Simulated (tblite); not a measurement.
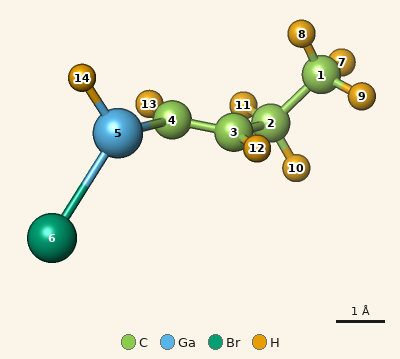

This is the input geometry for a relaxation of C4H8BrGa. The picture is a ball-and-stick view, seen at a tilt.

Level of theory: GFN2-xTB geometry optimisation, gas phase in tblite.

```xyz
14

C    -2.2164   -0.4110    0.4583
C    -1.2258    0.6826    0.1094
C     0.1388    0.1666    0.4105
C     0.9986    0.1146   -0.6096
Ga    3.0090   -0.6505   -0.1661
Br    5.0086    1.0439    0.2396
H    -3.2058   -0.0472    0.0268
H    -1.8979   -1.3702    0.0443
H    -2.3975   -0.4467    1.5633
H    -1.4498    1.5372    0.8058
H    -1.3991    0.9449   -0.9423
H     0.4018   -0.1487    1.4270
H     0.7563    0.4080   -1.5919
H     3.4786   -1.8239   -0.9571
```

### What does the optimiser find from here?

The atom that moves furthest after the best rigid fit is Br6 (2.50 Å). By element the largest moves are Br 2.50 Å, H 1.35 Å, Ga 0.43 Å, C 0.38 Å. Some distances before and after: Ga5–Br6 2.652 → 2.285 Å, C4–Ga5 2.196 → 2.006 Å, Ga5–H14 1.491 → 1.577 Å, C1–H7 1.139 → 1.087 Å. Among the angles between lasting bonds that change: C4–Ga5–H14 117.1° → 128.7°, C2–C3–C4 116.7° → 125.8°, C2–C3–H12 120.5° → 114.1°. After 149 geometry steps the energy has fallen by 123.0 kJ/mol. The run took 1.6 s on 1 thread of Arm Neoverse N1 (shared host).

The structure at the end:

```xyz
14

C    -2.0808   -0.3288    0.7726
C    -1.2395    0.6402   -0.0578
C     0.2147    0.3185    0.0667
C     1.0366    0.0272   -0.9389
Ga    2.9483   -0.4001   -0.5044
Br    3.5606   -0.3875    1.6975
H    -3.1347   -0.0748    0.6939
H    -1.9433   -1.3486    0.4195
H    -1.7911   -0.2859    1.8199
H    -1.4042    1.6573    0.3095
H    -1.5469    0.6003   -1.1049
H     0.5848    0.3175    1.0936
H     0.6679    0.0255   -1.9611
H     4.1271   -0.7612   -1.4880
```

The end point in the same view:

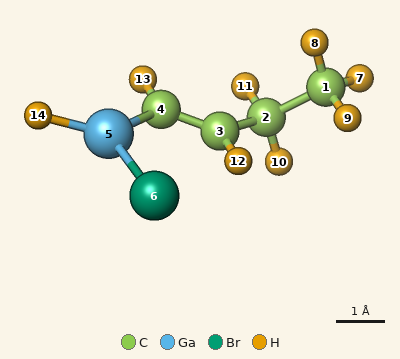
